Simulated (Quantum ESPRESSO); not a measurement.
# Angle-resolved view of the (110) face of zinc-blende ZnS (14-atom slab), part 3 of 5

Aim: the bands that angle-resolved photoemission would see on the (110) face of zinc-blende ZnS (14-atom slab), and the vacuum level.

Quantum ESPRESSO 7.5; DFT, PBEsol, plane waves, ultrasoft GBRV pseudopotentials, scalar-relativistic.

So far, gap on the k-mesh (eV): step 3 (self-consistent run) 2.20.

**5. Projected DOS and spectra**

projwfc.x splits the states by atom and shell, which the spectra need, since each shell has its own cross section.

Input file projwfc.in:

```
&projwfc
  prefix = 'pes'
  outdir = './tmp'
  filpdos = 'pes'
  ngauss = 0
  degauss = 0.00882
  DeltaE = 0.05
  Emin = -27.77
  Emax = 14.23
/
```

Launch:

```console
OMP_NUM_THREADS=1 mpirun -n 4 projwfc.x -in projwfc.in > projwfc.out
```

The log of the run:

```text
[banner, memory and clock lines left out]
Program PROJWFC v.7.5 starts

          URL

     ./tmp/pes.save/

     IMPORTANT: XC functional enforced from input :
     Exchange-correlation= PBESOL
                           (   1   4  10   8   0   0   0)
     Any further DFT definition will be discarded
     Please, verify this is what you really want

     negative rho (up, down):  1.245E-03 0.000E+00

     Gaussian broadening (read from input): ngauss,degauss=   0    0.008820

     Calling projwave ....
     one sub-group per band group will be used

     linear algebra parallelized on   4 procs

  Problem Sizes
  natomwfc =          119
  nx       =           60
  nbnd     =          108
  nkstot   =           20
  npwx     =         3892
  nkb      =          252

     Atomic states used for projection
     (read from pseudopotential files):

     state #   1: atom   1 (S  ), wfc  1 (l=0 m= 1)
     state #   2: atom   1 (S  ), wfc  2 (l=1 m= 1)
     state #   3: atom   1 (S  ), wfc  2 (l=1 m= 2)
     state #   4: atom   1 (S  ), wfc  2 (l=1 m= 3)
     state #   5: atom   2 (Zn ), wfc  1 (l=0 m= 1)
     state #   6: atom   2 (Zn ), wfc  2 (l=1 m= 1)
     state #   7: atom   2 (Zn ), wfc  2 (l=1 m= 2)
     state #   8: atom   2 (Zn ), wfc  2 (l=1 m= 3)
     state #   9: atom   2 (Zn ), wfc  3 (l=2 m= 1)
     state #  10: atom   2 (Zn ), wfc  3 (l=2 m= 2)
     state #  11: atom   2 (Zn ), wfc  3 (l=2 m= 3)
     state #  12: atom   2 (Zn ), wfc  3 (l=2 m= 4)
     state #  13: atom   2 (Zn ), wfc  3 (l=2 m= 5)
     state #  14: atom   2 (Zn ), wfc  4 (l=0 m= 1)
     state #  15: atom   2 (Zn ), wfc  5 (l=1 m= 1)
     state #  16: atom   2 (Zn ), wfc  5 (l=1 m= 2)
     state #  17: atom   2 (Zn ), wfc  5 (l=1 m= 3)
     state #  18: atom   3 (Zn ), wfc  1 (l=0 m= 1)
     state #  19: atom   3 (Zn ), wfc  2 (l=1 m= 1)
     state #  20: atom   3 (Zn ), wfc  2 (l=1 m= 2)
[...]
state #  31: atom   4 (S  ), wfc  1 (l=0 m= 1)
     state #  32: atom   4 (S  ), wfc  2 (l=1 m= 1)
     state #  33: atom   4 (S  ), wfc  2 (l=1 m= 2)
     state #  34: atom   4 (S  ), wfc  2 (l=1 m= 3)
[...]
state #  48: atom   6 (S  ), wfc  1 (l=0 m= 1)
     state #  49: atom   6 (S  ), wfc  2 (l=1 m= 1)
     state #  50: atom   6 (S  ), wfc  2 (l=1 m= 2)
     state #  51: atom   6 (S  ), wfc  2 (l=1 m= 3)
[...]
state #  65: atom   8 (S  ), wfc  1 (l=0 m= 1)
     state #  66: atom   8 (S  ), wfc  2 (l=1 m= 1)
     state #  67: atom   8 (S  ), wfc  2 (l=1 m= 2)
     state #  68: atom   8 (S  ), wfc  2 (l=1 m= 3)
[...]
state #  99: atom  12 (S  ), wfc  1 (l=0 m= 1)
     state # 100: atom  12 (S  ), wfc  2 (l=1 m= 1)
     state # 101: atom  12 (S  ), wfc  2 (l=1 m= 2)
     state # 102: atom  12 (S  ), wfc  2 (l=1 m= 3)
[...]
state # 108: atom  13 (Zn ), wfc  3 (l=2 m= 2)
     state # 109: atom  13 (Zn ), wfc  3 (l=2 m= 3)
     state # 110: atom  13 (Zn ), wfc  3 (l=2 m= 4)
     state # 111: atom  13 (Zn ), wfc  3 (l=2 m= 5)
     state # 112: atom  13 (Zn ), wfc  4 (l=0 m= 1)
     state # 113: atom  13 (Zn ), wfc  5 (l=1 m= 1)
     state # 114: atom  13 (Zn ), wfc  5 (l=1 m= 2)
     state # 115: atom  13 (Zn ), wfc  5 (l=1 m= 3)
     state # 116: atom  14 (S  ), wfc  1 (l=0 m= 1)
     state # 117: atom  14 (S  ), wfc  2 (l=1 m= 1)
     state # 118: atom  14 (S  ), wfc  2 (l=1 m= 2)
     state # 119: atom  14 (S  ), wfc  2 (l=1 m= 3)

 k =   0.0000000000  0.0000000000  0.0000000000
==== e(   1) =  -124.15484 eV ====
     psi = 0.496*[#   5]+0.496*[# 103]+0.001*[#  28]
    |psi|^2 = 1.000
==== e(   2) =  -124.15484 eV ====
     psi = 0.496*[#   5]+0.496*[# 103]
    |psi|^2 = 1.000
==== e(   3) =  -124.07011 eV ====
     psi = 0.496*[#  35]+0.496*[#  69]
    |psi|^2 = 1.000
==== e(   4) =  -124.07010 eV ====
     psi = 0.495*[#  35]+0.495*[#  69]+0.003*[#  62]+0.001*[#  66]
    |psi|^2 = 1.000
==== e(   5) =  -124.05829 eV ====
     psi = 0.992*[#  52]+0.002*[#  45]+0.002*[#  68]+0.002*[#  79]
    |psi|^2 = 1.000
==== e(   6) =  -123.98327 eV ====
     psi = 0.496*[#  18]+0.496*[#  86]
    |psi|^2 = 1.000
==== e(   7) =  -123.98327 eV ====
     psi = 0.496*[#  18]+0.496*[#  86]+0.001*[#  45]+0.001*[#  79]
    |psi|^2 = 1.000
==== e(   8) =   -78.56622 eV ====
     psi = 0.331*[#   6]+0.331*[# 104]+0.168*[#   8]+0.168*[# 106]
    |psi|^2 = 1.000
==== e(   9) =   -78.56622 eV ====
     psi = 0.331*[#   6]+0.331*[# 104]+0.168*[#   8]+0.168*[# 106]
    |psi|^2 = 1.000
==== e(  10) =   -78.45326 eV ====
     psi = 0.331*[#   8]+0.331*[# 106]+0.168*[#   6]+0.168*[# 104]
    |psi|^2 = 1.000
==== e(  11) =   -78.45326 eV ====
     psi = 0.331*[#   8]+0.331*[# 106]+0.168*[#   6]+0.168*[# 104]
    |psi|^2 = 1.000
==== e(  12) =   -78.42978 eV ====
     psi = 0.499*[#   7]+0.499*[# 105]
    |psi|^2 = 1.000
==== e(  13) =   -78.42978 eV ====
     psi = 0.499*[#   7]+0.499*[# 105]
    |psi|^2 = 1.000
==== e(  14) =   -78.40627 eV ====
     psi = 0.482*[#  36]+0.482*[#  70]+0.018*[#  38]+0.018*[#  72]
    |psi|^2 = 1.000
==== e(  15) =   -78.40624 eV ====
     psi = 0.481*[#  36]+0.481*[#  70]+0.018*[#  38]+0.018*[#  72]
    |psi|^2 = 1.000
==== e(  16) =   -78.39768 eV ====
     psi = 0.481*[#  38]+0.481*[#  72]+0.018*[#  36]+0.018*[#  70]
    |psi|^2 = 1.000
[...]
psi = 0.482*[#  38]+0.482*[#  72]+0.018*[#  36]+0.018*[#  70]
[...]
psi = 0.499*[#  37]+0.499*[#  71]
[...]
psi = 0.500*[#  37]+0.500*[#  71]
[...]
psi = 0.999*[#  55]
[...]
psi = 0.999*[#  53]
[...]
psi = 0.999*[#  54]
[...]
psi = 0.500*[#  20]+0.500*[#  88]
[...]
psi = 0.500*[#  20]+0.500*[#  88]
[...]
psi = 0.441*[#  21]+0.441*[#  89]+0.059*[#  19]+0.059*[#  87]
[...]
psi = 0.441*[#  21]+0.441*[#  89]+0.059*[#  19]+0.059*[#  87]
[...]
psi = 0.441*[#  19]+0.441*[#  87]+0.059*[#  21]+0.059*[#  89]
[...]
psi = 0.441*[#  19]+0.441*[#  87]+0.059*[#  21]+0.059*[#  89]
[...]
psi = 0.164*[#  65]+0.136*[#  48]+0.136*[#  82]+0.078*[#  31]+0.078*[#  99]
          +0.077*[#  61]+0.064*[#  44]+0.064*[#  78]+0.038*[#  27]+0.038*[#  95]
          +0.017*[#  14]+0.017*[# 112]+0.015*[#   1]+0.015*[# 116]+0.011*[#  28]
          +0.011*[#  96]+0.011*[#  15]+0.011*[# 113]+0.004*[#  45]+0.004*[#  79]
          +0.001*[#  11]+0.001*[# 109]
[...]
psi = 0.174*[#  31]+0.174*[#  99]+0.088*[#  48]+0.088*[#  82]+0.060*[#  62]
[...]
+0.004*[#  80]+0.003*[#  10]+0.003*[# 108]
[...]
+0.001*[#  98]+0.001*[#   9]+0.001*[# 107]
[...]
+0.001*[#  56]+0.001*[#  68]+0.001*[#  73]
[...]
+0.002*[#   2]+0.002*[# 117]+0.002*[#  27]+0.002*[#  95]
[...]
+0.002*[#  62]+0.001*[#  22]+0.001*[#  90]
[...]
+0.002*[# 113]+0.002*[#  59]+0.001*[#  45]+0.001*[#  79]
[...]
+0.001*[# 115]+0.001*[#  45]+0.001*[#  79]
[...]
+0.003*[#  98]+0.003*[#  27]+0.003*[#  95]
[...]
+0.001*[#  86]+0.001*[#  66]
[...]
+0.002*[#  52]+0.002*[# 115]+0.001*[#   5]+0.001*[# 103]
[...]
+0.001*[#   1]+0.001*[#   4]+0.001*[# 116]+0.001*[# 119]
[...]
+0.003*[#  33]+0.003*[# 101]
[...]
k =   0.0000000000  0.1178510938  0.0000000000
[...]
psi = 0.496*[#   5]+0.496*[# 103]
[...]
psi = 0.496*[#   5]+0.496*[# 103]
[...]
psi = 0.495*[#  35]+0.495*[#  69]+0.002*[#  64]
[...]
psi = 0.495*[#  35]+0.495*[#  69]+0.003*[#  62]+0.001*[#  66]
[...]
psi = 0.495*[#  18]+0.495*[#  86]
[...]
psi = 0.496*[#  18]+0.496*[#  86]
[...]
psi = 0.499*[#   7]+0.499*[# 105]
[...]
psi = 0.499*[#   7]+0.499*[# 105]
[...]
psi = 0.499*[#  37]+0.499*[#  71]
[...]
psi = 0.500*[#  37]+0.500*[#  71]
[...]
psi = 0.999*[#  55]
[...]
psi = 0.999*[#  53]
[...]
psi = 0.999*[#  54]
[...]
psi = 0.500*[#  20]+0.500*[#  88]
[...]
psi = 0.500*[#  20]+0.500*[#  88]
[...]
+0.003*[#  45]+0.003*[#  79]+0.001*[#  11]+0.001*[# 109]
[...]
+0.003*[#  58]+0.001*[#  41]+0.001*[#  75]
[...]
+0.002*[#  75]+0.001*[#  22]+0.001*[#  90]
[...]
+0.001*[#  17]+0.001*[# 115]
[...]
+0.001*[#  83]+0.001*[#  95]
[...]
+0.001*[# 107]
[...]
+0.004*[#  23]+0.004*[#  91]+0.003*[#  10]+0.003*[# 108]
[...]
+0.001*[#  39]
[...]
+0.006*[#  15]+0.006*[# 113]+0.001*[#  32]+0.001*[# 100]
[...]
+0.007*[#  99]+0.003*[#  34]+0.003*[# 102]
[...]
+0.002*[#  83]+0.001*[#  25]+0.001*[#  93]
[...]
+0.003*[# 117]
[...]
+0.002*[# 116]+0.001*[#  32]+0.001*[# 100]+0.001*[#  59]
[...]
+0.002*[#  83]+0.001*[#  48]+0.001*[#  82]
[...]
+0.005*[#  99]+0.003*[#  30]+0.003*[#  98]+0.003*[#   1]+0.003*[# 
[... cut ...]
#  80]+0.072*[#  48]+0.072*[#  82]
[...]
+0.002*[#  77]
[...]
+0.002*[#  29]+0.002*[#  97]+0.001*[#  60]
[...]
+0.001*[# 117]+0.001*[#  40]+0.001*[#  74]
[...]
+0.002*[#  45]+0.002*[#  79]
[...]
+0.003*[#  28]+0.003*[#  96]+0.001*[#  18]+0.001*[#  86]
[...]
+0.001*[#  11]+0.001*[#  57]+0.001*[# 109]
[...]
+0.001*[#  34]+0.001*[# 102]
[...]
+0.001*[#   5]+0.001*[# 103]
[...]
+0.001*[#  99]+0.001*[# 115]
[...]
+0.003*[#  27]+0.003*[#  95]
[...]
k =  -0.5000000000  0.2357021877  0.0000000000
[...]
psi = 0.993*[#  52]+0.003*[#  67]
[...]
psi = 0.499*[#   7]+0.499*[# 105]
[...]
psi = 0.499*[#   7]+0.499*[# 105]
[...]
psi = 0.482*[#  36]+0.482*[#  70]+0.018*[#  38]+0.018*[#  72]
[...]
psi = 0.482*[#  36]+0.482*[#  70]+0.018*[#  38]+0.018*[#  72]
[...]
psi = 0.481*[#  38]+0.481*[#  72]+0.018*[#  36]+0.018*[#  70]
[...]
psi = 0.481*[#  38]+0.481*[#  72]+0.018*[#  36]+0.018*[#  70]
[...]
psi = 0.500*[#  37]+0.500*[#  71]
[...]
psi = 0.500*[#  37]+0.500*[#  71]
[...]
psi = 0.999*[#  55]
[...]
psi = 0.999*[#  53]
[...]
psi = 0.999*[#  54]
[...]
psi = 0.500*[#  20]+0.500*[#  88]
[...]
psi = 0.500*[#  20]+0.500*[#  88]
[...]
psi = 0.441*[#  21]+0.441*[#  89]+0.059*[#  19]+0.059*[#  87]
[...]
psi = 0.441*[#  21]+0.441*[#  89]+0.059*[#  19]+0.059*[#  87]
[...]
psi = 0.441*[#  19]+0.441*[#  87]+0.059*[#  21]+0.059*[#  89]
[...]
psi = 0.441*[#  19]+0.441*[#  87]+0.059*[#  21]+0.059*[#  89]
[...]
+0.001*[#  45]+0.001*[#  79]
[...]
+0.001*[#  73]
[...]
+0.001*[#  24]+0.001*[#  92]
[...]
+0.001*[#  22]+0.001*[#  90]+0.001*[#  46]+0.001*[#  80]
[...]
+0.002*[#  63]
[...]
+0.002*[#  41]+0.002*[#  75]+0.002*[#  47]+0.002*[#  81]
[...]
+0.001*[#  16]+0.001*[# 114]+0.001*[# 119]
[...]
+0.001*[#  12]+0.001*[# 110]
    |psi|^2 = 0.999
==== e(  40) =    -5.74053 eV ====
     psi = 0.299*[#  58]+0.112*[#  10]+0.112*[# 108]+0.107*[#  40]+0.107*[#  74]
[...]
+0.001*[# 114]
    |psi|^2 = 0.999
==== e(  41) =    -5.73751 eV ====
     psi = 0.199*[#   9]+0.199*[# 107]+0.163*[#  39]+0.163*[#  73]+0.057*[#  60]
[...]
|psi|^2 = 0.998
==== e(  42) =    -5.70064 eV ====
     psi = 0.209*[#   9]+0.209*[# 107]+0.075*[#  26]+0.075*[#  94]+0.052*[#  39]
[...]
+0.003*[#  42]+0.003*[#  76]+0.001*[#  29]+0.001*[#  97]
    |psi|^2 = 0.998
==== e(  43) =    -5.69356 eV ====
     psi = 0.236*[#  56]+0.134*[#  10]+0.134*[# 108]+0.080*[#  43]+0.080*[#  77]
[...]
+0.002*[#  27]+0.002*[#  95]+0.002*[#  61]+0.001*[#  64]
    |psi|^2 = 0.999
==== e(  44) =    -5.66691 eV ====
     psi = 0.211*[#  58]+0.193*[#  10]+0.193*[# 108]+0.117*[#  24]+0.117*[#  92]
[...]
+0.001*[#  51]+0.001*[#  85]+0.001*[#  93]
    |psi|^2 = 0.999
==== e(  45) =    -5.63374 eV ====
     psi = 0.138*[#  60]+0.099*[#  11]+0.099*[# 109]+0.086*[#  39]+0.086*[#  73]
[...]
+0.002*[# 100]+0.002*[#  44]+0.002*[#  63]+0.002*[#  78]+0.001*[#  47]
          +0.001*[#  81]
    |psi|^2 = 0.999
==== e(  46) =    -5.63242 eV ====
     psi = 0.138*[#  10]+0.138*[# 108]+0.121*[#  24]+0.121*[#  92]+0.110*[#  56]
          +0.054*[#  22]+0.054*[#  90]+0.042*[#  43]+0.042*[#  77]+0.031*[#  40]
          +0.031*[#  74]+0.021*[#  59]+0.014*[#  13]+0.014*[# 111]+0.009*[#  51]
          +0.009*[#  85]+0.008*[#   2]+0.008*[# 117]+0.008*[#  49]+0.008*[#  83]
          +0.003*[#   4]+0.003*[# 119]+0.002*[#  33]+0.002*[# 101]+0.001*[#  61]

    |psi|^2 = 0.999
==== e(  47) =    -5.62405 eV ====
     psi = 0.109*[#  41]+0.109*[#  75]+0.081*[#  23]+0.081*[#  91]+0.075*[#  12]
          +0.075*[# 110]+0.061*[#  39]+0.061*[#  73]+0.052*[#  57]+0.050*[#  11]
          +0.050*[# 109]+0.027*[#   9]+0.027*[# 107]+0.023*[#  26]+0.023*[#  94]
          +0.017*[#  50]+0.017*[#  84]+0.010*[#  32]+0.010*[# 100]+0.007*[#   3]
          +0.007*[# 118]+0.003*[#  42]+0.003*[#  76]+0.002*[#  44]+0.002*[#  47
```

The job ended after 4.5 s (4 MPI ranks of Arm Neoverse V2, shared host).

Numbers from this step:

```
zero of energy                                 : valence-band maximum
gap from the DOS mesh                          : 2.205 eV
share of occupied states in no projected shell : 0.0026 of the occupied states in the window
```

The DOS has structure finer than the step of the table below, so its rows give means over 1 eV, whole bins alone (the curve runs from -14.8 to 6.08 eV). Peaks (eV: height): total -12.0: 17.8, -6.2: 94.8, -5.9: 97.0, -0.9: 14.4; Zn 3d -5.9: 94.2; S 3p -6.2: 7.40, -1.8: 9.64, -1.3: 11.0, -0.9: 11.7; S 3s -12.0: 12.6; Zn 4p -12.0: 3.49, 4.1: 4.22, 5.3: 3.38, 6.0: 4.26.

Table of DOS by E, zero at the valence-band maximum; means over each step; values in states/eV/cell:

| E (eV) | total | Zn 3d | S 3p | S 3s | Zn 4p | Zn 4s |
| --- | --- | --- | --- | --- | --- | --- |
| -14 | 0 | 0 | 0 | 0 | 0 | 0 |
| -13 | 1.88 | 0.0298 | 0.00722 | 1.15 | 0.372 | 0.315 |
| -12 | 11.8 | 0.551 | 0.0493 | 8.22 | 2.38 | 0.618 |
| -11 | 0.285 | 0.0173 | 0.00168 | 0.204 | 0.0562 | 0.00565 |
| -10 | 0 | 0 | 0 | 0 | 0 | 0 |
| -9 | 0 | 0 | 0 | 0 | 0 | 0 |
| -8 | 0 | 0 | 0 | 0 | 0 | 0 |
| -7 | 1.57 | 1.33 | 0.188 | 0.00142 | 0.0130 | 0.0372 |
| -6 | 67.4 | 62.8 | 3.16 | 0.202 | 0.536 | 0.570 |
| -5 | 4.74 | 1.53 | 1.81 | 0.114 | 0.370 | 0.892 |
| -4 | 6.60 | 1.12 | 3.19 | 0.259 | 0.426 | 1.57 |
| -3 | 6.41 | 0.647 | 3.85 | 0.254 | 1.01 | 0.616 |
| -2 | 11.1 | 0.748 | 7.89 | 0.173 | 1.80 | 0.402 |
| -1 | 12.0 | 0.799 | 9.62 | 0.0998 | 1.27 | 0.170 |
| 0 | 2.25 | 0.169 | 1.96 | 0.0110 | 0.0968 | 0.0106 |
| 1 | 0 | 0 | 0 | 0 | 0 | 0 |
| 2 | 0.0458 | 2.6e-4 | 0.00514 | 0.0124 | 9.5e-4 | 0.0266 |
| 3 | 1.99 | 0.0138 | 0.247 | 0.323 | 0.778 | 0.522 |
| 4 | 9.05 | 0.0513 | 1.52 | 0.983 | 3.18 | 2.49 |
| 5 | 8.69 | 0.0370 | 1.85 | 0.547 | 2.64 | 2.45 |

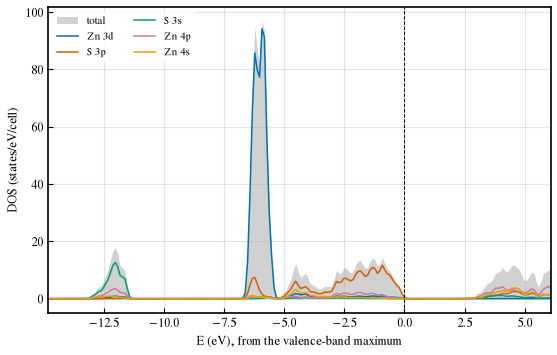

DOS against E.

This run's widths, added to any smearing of the DOS itself: Gaussian 0.3 eV, Lorentzian 0.2 eV. Intensity against binding energy, zero at the valence-band maximum; values in % of the maximum within 13 eV:

| binding energy (eV) | 21.2 eV | 100 eV | 150 eV | 1486.7 eV | 9251.7 eV |
| --- | --- | --- | --- | --- | --- |
| -1 | 1.63 | 0.179 | 0.152 | 0.165 | 0.182 |
| 0 | 16.5 | 1.28 | 1.00 | 1.02 | 0.883 |
| 1 | 93.3 | 6.91 | 5.20 | 5.36 | 5.79 |
| 2 | 65.3 | 4.48 | 3.61 | 4.96 | 8.01 |
| 3 | 33.1 | 2.97 | 2.50 | 3.69 | 9.03 |
| 4 | 30.1 | 4.19 | 3.71 | 5.33 | 16.7 |
| 5 | 14.3 | 4.94 | 4.88 | 5.83 | 8.42 |
| 6 | 94.0 | 98.4 | 98.7 | 99.4 | 34.5 |
| 7 | 5.72 | 4.89 | 4.81 | 4.61 | 1.99 |
| 8 | 1.16 | 0.895 | 0.884 | 0.915 | 0.612 |
| 9 | 0.559 | 0.402 | 0.392 | 0.454 | 0.574 |
| 10 | 0.343 | 0.271 | 0.253 | 0.388 | 1.00 |
| 11 | - | 0.524 | 0.413 | 1.09 | 4.66 |
| 12 | - | 4.89 | 3.81 | 18.6 | 99.1 |
| 13 | - | 0.486 | 0.410 | 2.51 | 14.8 |
| 14 | - | 0.103 | 0.0911 | 0.258 | 1.16 |

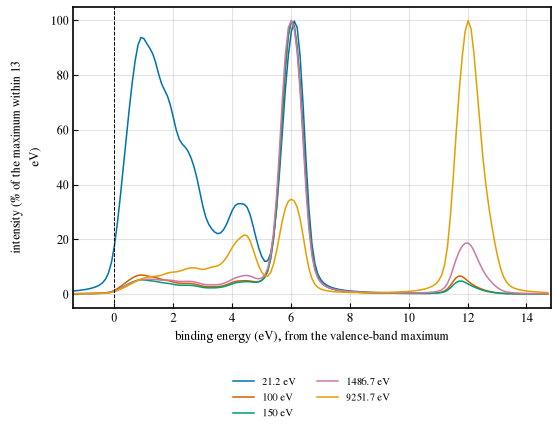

Intensity, plotted against binding energy.

Maxima picked by a test of local sharpness, so broad peaks and shoulders can be missing; peaks within 0.45 eV of a curve's cut are left out. Valence peaks, by row:

| photon energy (eV) | binding energy (eV) | height (% of the maximum within 13 eV) | main shell | its share (%) |
| --- | --- | --- | --- | --- |
| 21.2 | 6.145 | 100 | Zn 3d | 68.43 |
| 21.2 | 4.245 | 33.04 | S 3p | 91.46 |
| 21.2 | 0.9451 | 93.93 | S 3p | 97.92 |
| 100 | 11.75 | 6.676 | S 3s | 82.35 |
| 100 | 6.045 | 100 | Zn 3d | 98.62 |
| 100 | 4.445 | 4.909 | Zn 3d | 66.72 |
| 100 | 0.9451 | 6.99 | S 3p | 81.19 |
| 150 | 11.75 | 4.82 | S 3s | 76.54 |
| 150 | 6.045 | 100 | Zn 3d | 98.97 |
| 150 | 0.9451 | 5.247 | S 3p | 75.12 |
| 1487 | 12 | 18.77 | S 3s | 90.12 |
| 1487 | 5.995 | 100 | Zn 3d | 98.18 |
| 1487 | 4.495 | 6.842 | Zn 3d | 48.59 |
| 9252 | 12.05 | 100 | S 3s | 93.51 |
| 9252 | 6.045 | 34.63 | Zn 3d | 79.82 |
| 9252 | 4.445 | 21.66 | Zn 4s | 78.83 |
| 9252 | 2.695 | 9.625 | Zn 4s | 49.84 |

The intensity has structure finer than the step of the table below, so its rows give means over 1 eV, whole bins alone (the curve runs from -14.8 to 1.38 eV). Peaks (eV: height): S K-beta -6.2: 33.4, -1.2: 99.9; S K-beta, E along x -6.2: 36.4, -1.5: 93.9; S K-beta, E along y -6.2: 34.4, -1.2: 100; S K-beta, E along z -6.2: 29.4, -1.1: 109; S L2,3 -12.0: 100.0.

Shapes are the site's partial DOS without matrix elements, which overweights lines from ligand s bands. The intensity by emission energy less the core level's binding energy, zero at the valence-band maximum; means over each step; values in % of the unpolarised maximum:

| emission energy less the core level's binding energy (eV) | S K-beta | S K-beta, E along x | S K-beta, E along y | S K-beta, E along z | S L2,3 | Zn L-alpha |
| --- | --- | --- | --- | --- | --- | --- |
| -14 | 0.333 | 0.332 | 0.330 | 0.338 | 0.364 | 0.309 |
| -13 | 0.518 | 0.496 | 0.497 | 0.560 | 16.3 | 0.579 |
| -12 | 0.856 | 0.713 | 0.780 | 1.07 | 78.1 | 1.23 |
| -11 | 0.749 | 0.701 | 0.711 | 0.835 | 8.08 | 0.932 |
| -10 | 0.893 | 0.920 | 0.893 | 0.866 | 0.256 | 1.13 |
| -9 | 1.35 | 1.42 | 1.36 | 1.27 | 0.107 | 1.99 |
| -8 | 2.61 | 2.82 | 2.66 | 2.35 | 0.0649 | 4.82 |
| -7 | 11.8 | 13.4 | 12.3 | 9.85 | 0.104 | 26.2 |
| -6 | 27.4 | 29.8 | 27.9 | 24.5 | 1.84 | 85.0 |
| -5 | 26.7 | 29.2 | 27.0 | 23.9 | 1.62 | 25.2 |
| -4 | 38.8 | 42.7 | 37.5 | 36.3 | 2.77 | 6.63 |
| -3 | 51.4 | 52.6 | 50.6 | 50.9 | 2.68 | 3.47 |
| -2 | 86.8 | 86.6 | 84.8 | 88.8 | 1.88 | 2.72 |
| -1 | 92.2 | 81.1 | 93.3 | 102 | 1.06 | 2.18 |
| 0 | 35.2 | 29.4 | 36.8 | 39.3 | 0.181 | 1.06 |

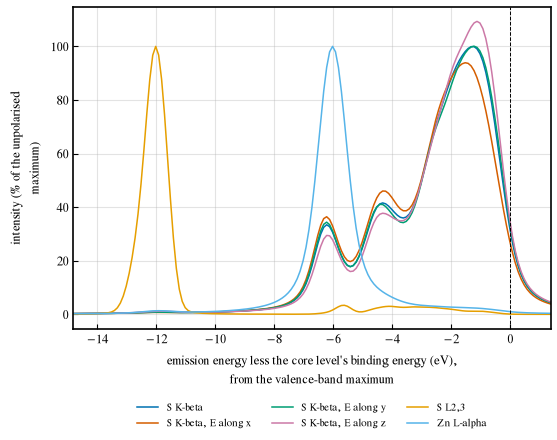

Intensity against emission energy less the core level's binding energy.

(Continued in part 4 of 5.)

[Logs are printed without paths, hosts, clocks, repeated set-up lines and the standing remarks that a program may print on its own settings, such as how far it seeks lower states.]

[Hosts, paths, dates, database ids (printed as entryN), source tags and the programs' standing remarks are cut or masked in the printed files.]

[Maps of the electrostatic potential energy from the unnamed code leave out the sawtooth potential of an applied field or a dipole correction, so their vacuum need not be flat; work functions include it.]
